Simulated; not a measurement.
# Fe: one candidate structure, part 2 of 4

Where does Fe go from the start given, black phosphorus type (Cmce, No. 64)?

DFT r2SCAN, scalar-relativistic, plane waves, PAW.

## Step 3: A loose first relaxation

File input.yaml:

```yaml
crystal:
  lattice:
    - [1.4298565309, -4.5357986631, 0.0]
    - [1.4298565309, 4.5357986631, 0.0]
    - [0.0, 0.0, 3.7841520275]
  atoms:
    - { symbol: Fe, position: [0.098, 0.902, 0.91] }
    - { symbol: Fe, position: [0.598, 0.402, 0.59] }
    - { symbol: Fe, position: [0.902, 0.098, 0.09] }
    - { symbol: Fe, position: [0.402, 0.598, 0.41] }
basis:
  ecutwfc: 500
kpoints:
  mp_grid: { grid: [6, 6, 4] }
hamiltonian:
  xc: r2scan
scf:
  occupations: { method: gaussian, width: 0.1 }
  lower_state_search: "off"
output:
  forces: true
  stress: true
  eigenvalues: true
relax:
  adjacent_minimum: "off"
  f_tol: 0.04
  max_steps: 70
  cell: { stress_tol: 0.4 }
```

Log:

```text
Warning: RAYON_NUM_THREADS=4 ignored (pool sized by the plan → 4); use --threads N
Engine: dft, x86_64-unknown-linux-gnu
Pseudopotentials: kind: paw
Pseudopotential: Fe, paw, valence charge 16, recommended cutoff 500 eV (meta_gga), Fe.paw
Functional definition: r2SCAN
  parameter k0 = 0.174
  parameter k1 = 0.065
  parameter a1 = 4.9479
  exchange = r2scan_x(k0 = k0, k1 = k1, a1 = a1)
  correlation = r2scan_c
Crystal: 4 atoms, lattice volume = 49.085 Å³
Basis set: ecut = 500 eV, 1241 PW (Γ), exchange–correlation on 144×144×120 points (64 copies of the dense FFT grid, shifted against one another)
Bands: 39, of which v1, the nominal top of the filled ones, is band 32 counted from 1 (31 counted from 0)
Symmetry: 8 space group operations
Space group: Cmce (ITA 64), of the structure as read, at distance tolerance 3.7e-5 Å
k-points: 39 of 144
Non-local potential: Fe, projectors of the file, l = 0: 3, l = 1: 2, l = 2: 3, l = 3: 1
PAW form: soft (Blöchl's): semilocal exchange-correlation on the pseudo side does not see the compensation charge
PAW frozen core: Fe, regenerated for the run's functional (the file was generated under x = pbe(κ = 0.804, μ = 0.2195149727645171), c = pbe(β = 0.06672455060314922))
PAW one-centre angular grid: Fe, 590 points (default); XC on 160 Gauss nodes
Initial density: superposition of atomic densities (neutral atoms: chi_scale 0, normalization atom), corrected by the library's trained network
Initial wavefunctions: pseudopotential atomic-orbital guess
Functional: x = r2scan, c = r2scan; τ floored in thin density (d = 2e-4 eV/Å³)
SCF iter   1: F=-17933.933608 eV  HF=-17933.736272 eV  |F-HF|=1.97e-1  |Δ(HF+E_count)|=         —  Δρ=1.82e-2  dr2=7.87e-2  dr2_τ=4.99e-1  ethr=1.77e-3  ⟨swp⟩=4.9  Hψ=6096  notcnv=0
preconditioner: auto → Kerker (q_TF=auto, 2.852 Å⁻¹)  [metal: Δε(μ)=0.016 eV  Ē_g=4.706 eV  σ=0.100 eV  W_gap=0.09  n_scr=22 (ndim 8)  ℏωp=30.0 eV  f_vac=0.000  D(μ)=3.84/eV (n_scr^D=44)]
SCF iter   2: F=-17933.979362 eV  HF=-17934.012066 eV  |F-HF|=3.27e-2  |Δ(HF+E_count)|=   2.76e-1  Δρ=1.42e-2  dr2=5.98e-2  dr2_τ=1.17e-3  ethr=1.23e-4  ⟨swp⟩=2.3  Hψ=3472  notcnv=0  defer=42
SCF iter   3: F=-17934.004935 eV  HF=-17934.008134 eV  |F-HF|=3.20e-3  |Δ(HF+E_count)|=   3.93e-3  Δρ=6.50e-3  dr2=1.43e-2  dr2_τ=6.88e-4  ethr=9.34e-5  ⟨swp⟩=2.0  Hψ=2473  notcnv=0  defer=42
SCF iter   4: F=-17934.008461 eV  HF=-17934.010830 eV  |F-HF|=2.37e-3  |Δ(HF+E_count)|=   2.70e-3  Δρ=3.07e-3  dr2=4.28e-3  dr2_τ=4.60e-5  ethr=2.24e-5  ⟨swp⟩=2.0  Hψ=2246  notcnv=0  defer=42
SCF iter   5: F=-17934.010588 eV  HF=-17934.010800 eV  |F-HF|=2.12e-4  |Δ(HF+E_count)|=   2.98e-5  Δρ=6.56e-4  dr2=4.01e-4  dr2_τ=4.24e-6  ethr=6.69e-6  ⟨swp⟩=2.0  Hψ=2197  notcnv=0  defer=42
SCF iter   6: F=-17934.010773 eV  HF=-17934.010790 eV  |F-HF|=1.72e-5  |Δ(HF+E_count)|=   9.40e-6  Δρ=4.83e-4  dr2=7.62e-5  dr2_τ=6.51e-7  ethr=6.26e-7  ⟨swp⟩=2.0  Hψ=2267  notcnv=0  defer=42
SCF iter   7: F=-17934.010802 eV  HF=-17934.010802 eV  |F-HF|=6.45e-7  |Δ(HF+E_count)|=   1.13e-5  Δρ=7.29e-5  dr2=2.88e-6  dr2_τ=1.16e-7  ethr=1.19e-7  ⟨swp⟩=2.0  Hψ=2192  notcnv=0  defer=42
SCF iter   8: F=-17934.010803 eV  HF=-17934.010803 eV  |F-HF|=1.18e-7  |Δ(HF+E_count)|=   1.56e-6  Δρ=2.13e-5  dr2=1.85e-7  dr2_τ=5.65e-9  ethr=4.50e-9  ⟨swp⟩=2.0  Hψ=2465  notcnv=0  defer=42
SCF iter   9: F=-17934.010803 eV  HF=-17934.010803 eV  |F-HF|=4.69e-9  |Δ(HF+E_count)|=   1.64e-7  Δρ=7.79e-6  dr2=1.92e-8  dr2_τ=3.62e-10  ethr=1.56e-10  ⟨swp⟩=10.6  Hψ=7676  notcnv=0
SCF 1 converged in 9 iterations: F = -17934.010803 eV  dr2 = 1.92e-8
relax step   1: F+E_penalty+E_count = -17934.01080335 eV  Δ(F+E_penalty+E_count) = +0.000e0 eV  max|allowed force component| = 5.010e0 eV/Å  Δτ_max = 0.0000 Å  P = +41.146 GPa  Ω = 49.085 Å³  (9 SCF iters, dr2 threshold 1.00e-7 eV, accepted)
[... from here on, the SCF cycles and remarks between the steps are left out ...]
relax step   2: F+E_penalty+E_count = -17936.67264652 eV  Δ(F+E_penalty+E_count) = -2.662e0 eV  max|allowed force component| = 2.177e0 eV/Å  Δτ_max = 0.1538 Å  P = +10.218 GPa  Ω = 47.247 Å³  energy of the carried Pulay correction = +2.255e-3 eV  (10 SCF iters, dr2 threshold 4.00e-7 eV, accepted)
relax step   3: F+E_penalty+E_count = -17937.61646117 eV  Δ(F+E_penalty+E_count) = -9.438e-1 eV  max|allowed force component| = 1.467e0 eV/Å  Δτ_max = 0.1155 Å  P = +7.354 GPa  Ω = 44.273 Å³  energy of the carried Pulay correction = +6.093e-3 eV  (10 SCF iters, dr2 threshold 4.00e-7 eV, accepted)
relax step   4: F+E_penalty+E_count = -17938.19640394 eV  Δ(F+E_penalty+E_count) = -5.799e-1 eV  max|allowed force component| = 1.453e0 eV/Å  Δτ_max = 0.1137 Å  P = +10.823 GPa  Ω = 42.060 Å³  energy of the carried Pulay correction = +9.112e-3 eV  (9 SCF iters, dr2 threshold 4.00e-7 eV, accepted)
relax step   5: F+E_penalty+E_count = -17938.53365492 eV  Δ(F+E_penalty+E_count) = -3.373e-1 eV  max|allowed force component| = 5.611e-1 eV/Å  Δτ_max = 0.1927 Å  P = +12.225 GPa  Ω = 42.060 Å³  energy of the carried Pulay correction = +9.113e-3 eV  (9 SCF iters, dr2 threshold 4.00e-7 eV, accepted)
relax step   6: F+E_penalty+E_count = -17938.74638905 eV  Δ(F+E_penalty+E_count) = -2.127e-1 eV  max|allowed force component| = 5.987e-1 eV/Å  Δτ_max = 0.0361 Å  P = -9.086 GPa  Ω = 44.997 Å³  energy of the carried Pulay correction = +5.136e-3 eV  (9 SCF iters, dr2 threshold 4.00e-7 eV, accepted)
relax step   7: F+E_penalty+E_count = -17939.03865368 eV  Δ(F+E_penalty+E_count) = -2.923e-1 eV  max|allowed force component| = 5.404e-1 eV/Å  Δτ_max = 0.0321 Å  P = -2.070 GPa  Ω = 43.786 Å³  energy of the carried Pulay correction = +6.745e-3 eV  (9 SCF iters, dr2 threshold 4.00e-7 eV, accepted)
relax step   8: F+E_penalty+E_count = -17939.20030574 eV  Δ(F+E_penalty+E_count) = -1.617e-1 eV  max|allowed force component| = 2.020e-1 eV/Å  Δτ_max = 0.0436 Å  P = +3.315 GPa  Ω = 43.265 Å³  energy of the carried Pulay correction = +7.450e-3 eV  (9 SCF iters, dr2 threshold 4.00e-7 eV, accepted)
relax step   9: F+E_penalty+E_count = -17939.21446451 eV  Δ(F+E_penalty+E_count) = -1.416e-2 eV  max|allowed force component| = 7.644e-3 eV/Å  Δτ_max = 0.0146 Å  P = -0.772 GPa  Ω = 43.937 Å³  energy of the carried Pulay correction = +6.542e-3 eV  (7 SCF iters, dr2 threshold 4.00e-7 eV, accepted)
relax step  10: F+E_penalty+E_count = -17939.21507624 eV  Δ(F+E_penalty+E_count) = -6.117e-4 eV  max|allowed force component| = 3.592e-2 eV/Å  Δτ_max = 0.0022 Å  P = -0.277 GPa  Ω = 43.841 Å³  energy of the carried Pulay correction = +6.671e-3 eV  (6 SCF iters, dr2 threshold 4.00e-7 eV, accepted)
relax step  11: F+E_penalty+E_count = -17939.21563657 eV  Δ(F+E_penalty+E_count) = -5.603e-4 eV  max|allowed force component| = 7.194e-3 eV/Å  Δτ_max = 0.0019 Å  P = -0.014 GPa  Ω = 43.807 Å³  energy of the carried Pulay correction = +6.716e-3 eV  (5 SCF iters, dr2 threshold 4.00e-7 eV, accepted)
relax step  12: F+E_penalty+E_count = -17939.22669436 eV  Δ(F+E_penalty+E_count) = -1.106e-2 eV  max|allowed force component| = 6.226e-3 eV/Å  Δτ_max = 0.0000 Å  P = +0.322 GPa  Ω = 43.807 Å³  stress off target by 1.23e0 GPa  SCF on the basis re-selected at this cell (its energy is not comparable with the rows above)  (6 SCF iters)
relax step  13: F+E_penalty+E_count = -17939.22748581 eV  Δ(F+E_penalty+E_count) = -7.915e-4 eV  max|allowed force component| = 9.622e-3 eV/Å  Δτ_max = 0.0018 Å  P = -0.127 GPa  Ω = 43.920 Å³  energy of the carried Pulay correction = -1.235e-4 eV  (5 SCF iters, dr2 threshold 4.00e-7 eV, accepted)
relax step  14: F+E_penalty+E_count = -17939.22772182 eV  Δ(F+E_penalty+E_count) = -2.360e-4 eV  max|allowed force component| = 2.291e-3 eV/Å  Δτ_max = 0.0012 Å  P = -0.014 GPa  Ω = 43.876 Å³  energy of the carried Pulay correction = -8.041e-5 eV  (5 SCF iters, dr2 threshold 4.00e-7 eV, accepted)
relax step  15: F+E_penalty+E_count = -17939.22781215 eV  Δ(F+E_penalty+E_count) = -9.033e-5 eV  max|allowed force component| = 2.466e-3 eV/Å  Δτ_max = 0.0000 Å  P = -0.012 GPa  Ω = 43.876 Å³  stress off target by 3.04e-2 GPa  SCF on the basis re-selected at this cell (its energy is not comparable with the rows above)  (5 SCF iters)
basis re-selected at this cell: Δ(F+E_penalty+E_count) = -9.033e-5 eV, ΔP = +0.002 GPa vs the last step (what re-selecting the basis moved, of the pressure what is left beyond the Pulay correction that the steps carried, after the strain that the cell walked since its last selection, with what the two solves' SCF thresholds leave and, on support functions, any second-order correction that the steps lacked; it is no measure of the basis error at this ecutwfc). This SCF's stress stands 3.04e-2 GPa from its target on what of the cell is left free (relax.cell.stress_tol is 4.00e-1 GPa) and its largest allowed force component is 2.47e-3 eV/Å (relax.f_tol is 4.00e-2 eV/Å): within both
SCF converged after 5 iterations
Free energy (F): -17939.227812 eV
Harris-Foulkes:  -17939.227812 eV  (|F-HF|=3.93e-10)
Internal energy: -17939.206773 eV  (E = F + TS)
E sigma→0 (E₀):  -17939.217292 eV
Entropy (-TS):   -0.021039 eV (-5.260 meV/atom)
Fermi energy:    19.117319 eV
--- Per-component energies (eV) ---
  E_band       = -903.284640
  E_kinetic    = 1428.236567
  E_local      = -8613.500112  (includes V_loc(G=0)·N_el)
  E_nonlocal   = 866.383065
  E_hartree    = 3659.713065
  E_xc         = -458.651793
  E_vxc        = -681.965352  (∫ρ·V_xc dr)
  E_paw        = -5504.223301  (= ΣΔE_a)
  E_vpaw       = -1271.514666  (= ΣTr[D̂ρ^β])
  E_aug_tail   = 0.001021  (compensation charges beyond the density's cutoff)
  E_vtau       = 49.647332  (kinetic-family band-sum trace: ∫τ·v_τ [+ j·A + Jᵃ·Aᵃ] dr)
  E_ewald      = -9316.007384
  E_core_change = -1.157900  (= ΣΔE_core)
  E_smearing   = -0.021039  (= −TS)
  E_closure    = -0.000000  (closes the sum)
  Σ components = -17939.227812   (vs F -17939.227812, Δ=0.00e0)
--- Forces (eV/Å), atoms counted from 1 ---
  atom   1  Fe     0.00000000    -0.00246631    -0.00001235
  atom   2  Fe     0.00000000    -0.00246631     0.00001235
  atom   3  Fe    -0.00000000     0.00246631     0.00001235
  atom   4  Fe    -0.00000000     0.00246631    -0.00001235
  max |Σ_I F_I| component: 4.34e-19 eV/Å
--- Stress (GPa, compression-positive) ---
        0.018671      -0.000000      -0.000000
       -0.000000      -0.025365       0.000000
       -0.000000       0.000000      -0.030399
  P = ⅓ Tr σ = -0.0124 GPa (-0.124 kbar)
--- Band table (eV; the first three rows and the last of 39) ---
  k-point 0: bands = ["-71.3598", "-71.1983", "-71.1187", "-71.0962", "-36.5608", "-36.2708", "-36.2298", "-36.1602", "-35.8365", "-35.8257", "-35.8151", "-35.7662", "-35.7496", "-35.6157", "-35.6138", "-35.5912", "10.2553", "14.2346", "14.7648", "14.9242", "15.1616", "15.3773", "15.8466", "16.9996", "17.0534", "17.1654", "17.8510", "18.2023", "18.2380", "18.8554", "19.0262", "19.0444", "20.1854", "20.2303", "20.3497", "20.4660", "20.5587", "22.6331", "22.6892"]
[... 3 lines left out ...]
--- Relaxed structure (13 steps of the walk, 13 accepted, 2 SCFs on fresh bases) ---
  F+E_penalty+E_count = -17939.22781215 eV   max|allowed force component| = 2.466e-3 eV/Å   (the final SCF, on the basis selected at the relaxed cell)
  cell:  # Å, volume = 43.8764 Å³
    - [1.7471596701460368, -3.6107022368807193, 0.0]
    - [1.7471596701460368, 3.6107022368807193, 0.0]
    - [0.0, 0.0, 3.477579524643112]
  atoms:
    - { symbol: Fe, position: [0.14865309102270197, 0.851346908977298, 1.0000002543431612] }
    - { symbol: Fe, position: [0.6486530910227022, 0.3513469089772978, 0.4999997456568388] }
    - { symbol: Fe, position: [0.851346908977298, 0.14865309102270197, -2.5434316118187504e-7] }
    - { symbol: Fe, position: [0.3513469089772978, 0.6486530910227022, 0.5000002543431612] }
```

Wall time 63 s (4 threads of an x86-64 CPU, shared host); peak memory 0.64 GiB.

Step by step:

```csv
step,E - E(step 1) (eV/cell),largest force component (eV/Å),pressure (GPa),volume (Å³)
1,0.0000,5.0101,41.15,49.08
2,-2.6618,2.1770,10.22,47.25
3,-3.6057,1.4675,7.35,44.27
4,-4.1856,1.4534,10.82,42.06
5,-4.5229,0.5611,12.23,42.06
6,-4.7356,0.5987,-9.09,45.00
7,-5.0279,0.5404,-2.07,43.79
8,-5.1895,0.2020,3.31,43.26
9,-5.2037,0.0076,-0.77,43.94
10,-5.2043,0.0359,-0.28,43.84
11,-5.2048,0.0072,-0.01,43.81
12,-5.2159,0.0062,0.32,43.81
13,-5.2167,0.0096,-0.13,43.92
14,-5.2169,0.0023,-0.01,43.88
15,-5.2170,0.0025,-0.01,43.88
```

Step 1 is the start. Steps 12, 15 each repeat the geometry before them on a plane-wave basis chosen anew, so the energy can jump there without any move.

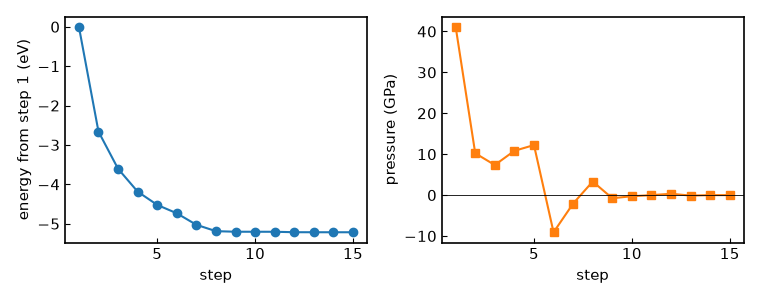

Energy and pressure along the relaxation.

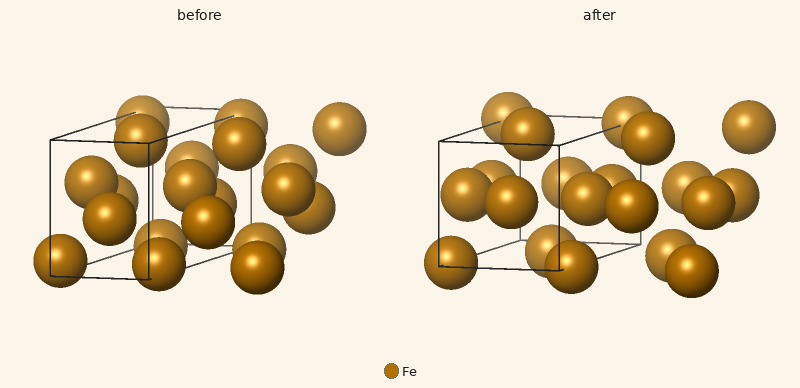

The structure before (left) and after (right) the relaxation, drawn at the same scale.

Lengths and angles in the start's conventional setting:

|  | before | after | change |
| --- | --- | --- | --- |
| a (Å) | 2.860 | 3.494 | +22.2 % |
| b (Å) | 9.072 | 7.221 | -20.4 % |
| c (Å) | 3.784 | 3.478 | -8.1 % |
| volume (Å³/atom) | 12.27 | 10.97 | -10.6 % |
| shortest distance (Å) | 1.874 | 2.147 | +14.6 % |
| space group (0.01 Å) | Cmce | Fmmm | changed |

(Part 2 of 4 ends here.)
